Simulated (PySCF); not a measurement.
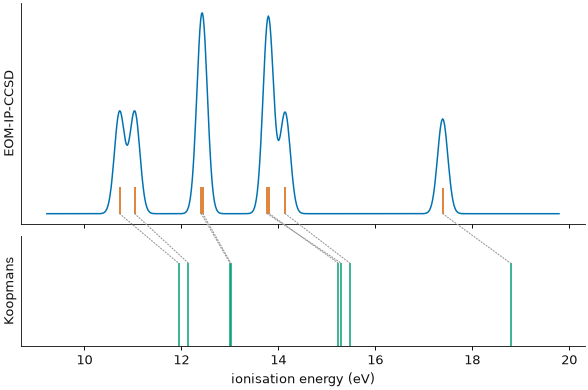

Valence photoelectron lines of GeSiH₆O, SMILES [SiH3][O][GeH3], singlet: vertical EOM-IP-CCSD/aug-cc-pVDZ (frozen core, PySCF, at a PBE0-D3(BJ)/def2-SVP geometry (no frequency check); 8 lines, one for each of the 8 highest orbitals, so a line of a deeper orbital can be missing among them) above, Hartree-Fock orbital energies with the sign turned below, non-relativistic; dotted lines join each line to its leading orbital. Stick heights are one-hole weights (summed over degenerate lines), not cross-sections; Gaussian width 0.25 eV.

Do correlation and relaxation change the order of the lines?

Only among lines under 0.15 eV apart or orbitals under 0.1 eV apart: the order is HOMO, HOMO−1, HOMO−2, HOMO−3, HOMO−5, HOMO−4, HOMO−6, HOMO−7.

What is the first vertical ionisation energy, and how far is Koopmans' value off?

10.72 eV from the HOMO; Koopmans gives 11.94 eV, 1.22 eV too high.

Note: small basis, so the lines can lie some tenths of an eV too low.

Cost: the PySCF run behind this (9 atoms in its input) needed 3 min on one thread of Arm Neoverse V1, with a peak memory of 2.5 GiB. The host was shared with other jobs, which can slow a run.
